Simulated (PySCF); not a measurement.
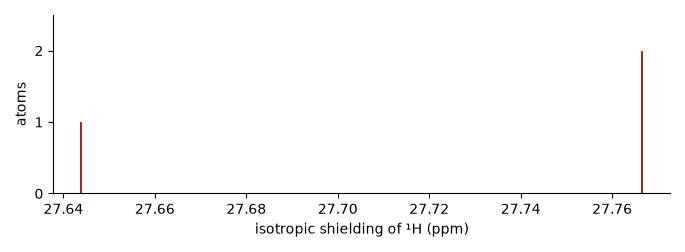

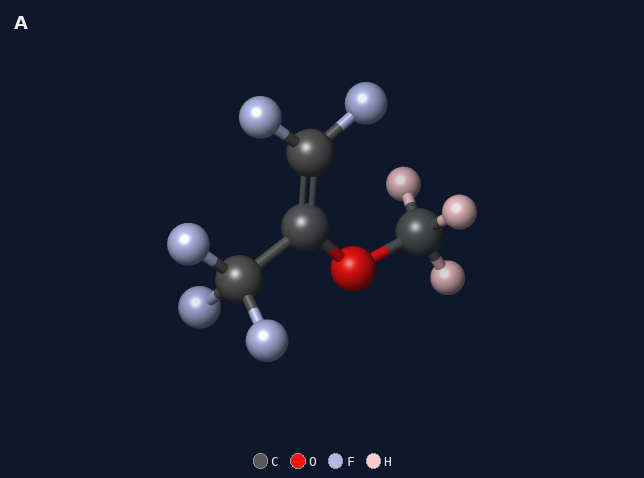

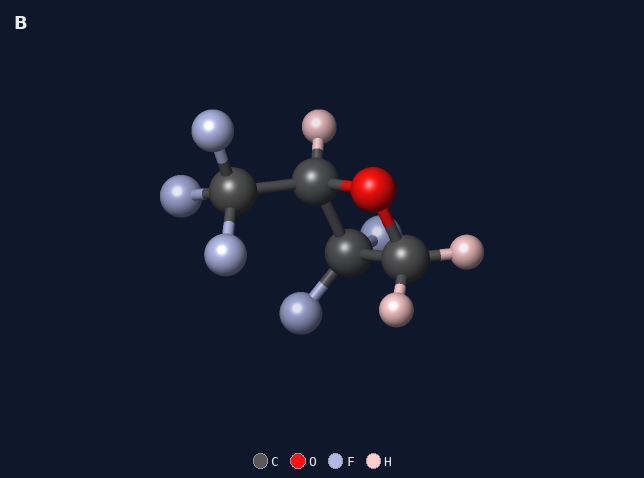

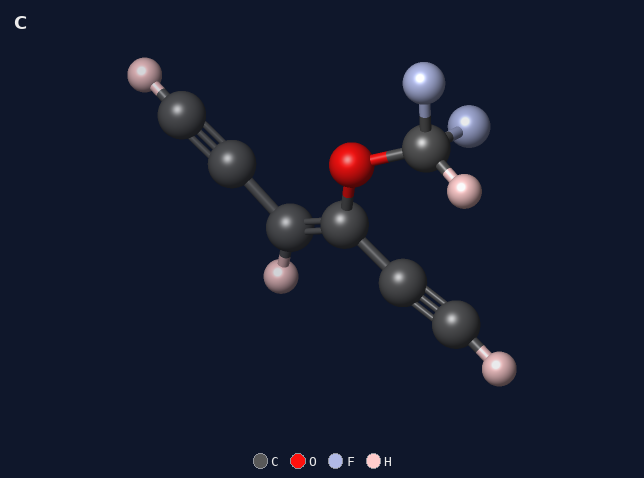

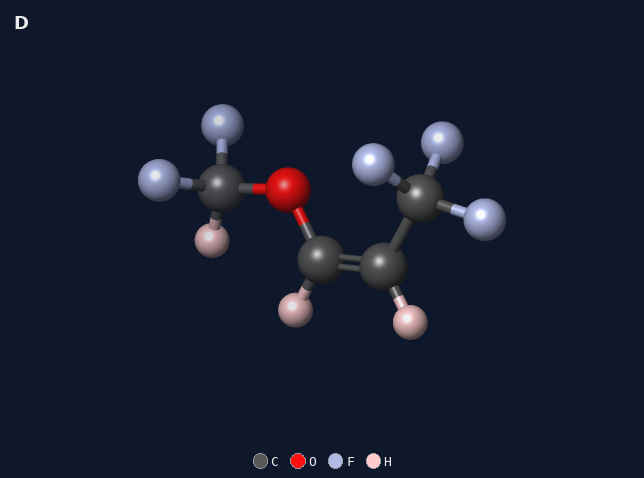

The sticks are computed shieldings of one of the molecules, for one fixed geometry (GFN2-xTB) with near-equal lines merged to their mean. Low shielding means a high chemical shift. Method: GIAO PBE0/pcSseg-1 NMR shielding, non-relativistic, gas phase (PySCF 2.14.0).

Question: Which molecule gives this pattern?

Answer: A, `COC(=C(F)F)C(F)(F)F`. Its 3 H atoms give lines at 27.64, 27.77 (2 atoms) ppm.

Run times: 4 timed runs behind this (PBE0/pcSseg-1 NMR shielding; inputs of 13 to 14 atoms) needed 51 to 64 s of wall time each, on one thread of Arm Neoverse N1. The hosts were shared with other jobs.
